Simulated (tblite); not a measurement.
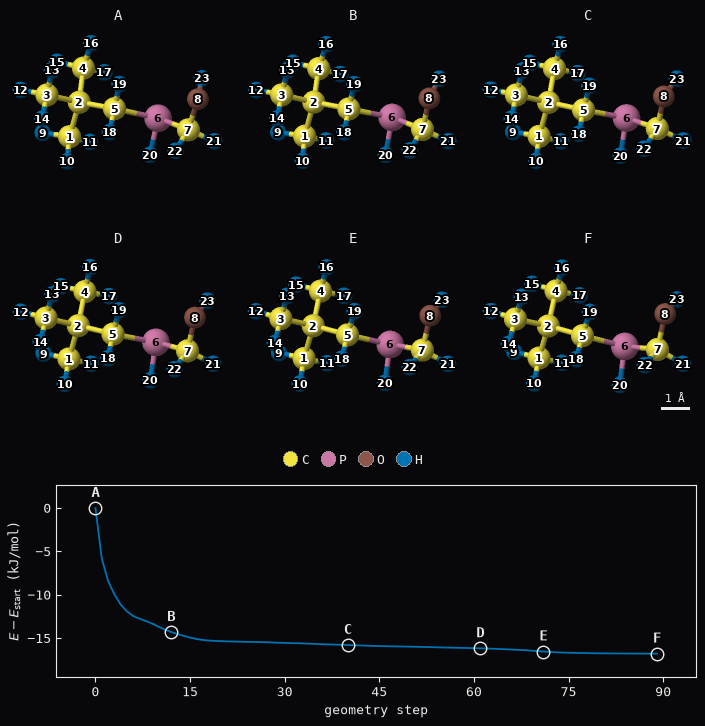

Frames of a relaxation of C$_{6}$H$_{15}$OP, marked on the history of the run. A ball-and-stick model, seen from a free direction.

Theory: GFN2-xTB geometry optimisation, gas phase in tblite. 

Describe the path.

The energy falls by 16.8 kJ/mol in 89 geometry steps. H23 moves most after the best rigid fit: 0.47 Å. Largest moves by element: H 0.47 Å, O 0.46 Å, P 0.23 Å, C 0.17 Å. Among the contacts that change: P6–C7 1.842 → 1.877 Å, C2–C5 1.560 → 1.533 Å, C7–O8 1.427 → 1.406 Å, C3–H12 1.109 → 1.088 Å. Among the angles between lasting bonds that change: O8–C7–H21 107.1° → 111.4°, P6–C7–O8 114.8° → 110.6°, C7–P6–H20 97.4° → 93.5°. Groups turn about C7–O8 by about 20°. The run took 0.55 s on 1 thread of Intel(R) Xeon(R) 6975P-C, on a shared host. From step 0 to 12: O8 moves most (0.14 Å), energy −14.3 kJ/mol. From step 12 to 40: H17 moves most (0.12 Å), energy −1.50 kJ/mol. From step 40 to 61: H23 moves most (0.14 Å), energy −0.38 kJ/mol. From step 61 to 71: H23 moves most (0.14 Å), energy −0.36 kJ/mol. From step 71 to 89: H23 moves most (0.13 Å), energy −0.25 kJ/mol.

```
step  E − E(0), kJ/mol
   0              0.00
   1             -5.83
   2             -8.41
   3             -9.94
   4            -11.14
   5            -11.91
   6            -12.45
   7            -12.76
   8            -13.02
   9            -13.32
  10            -13.68
  14            -14.73
  18            -15.27
  22            -15.38
  27            -15.47
  31            -15.56
  35            -15.66
  39            -15.76
  43            -15.86
  47            -15.93
  52            -16.00
  56            -16.08
  60            -16.14
  64            -16.24
  68            -16.37
  72            -16.57
  77            -16.70
  81            -16.75
  85            -16.76
  89            -16.78
```
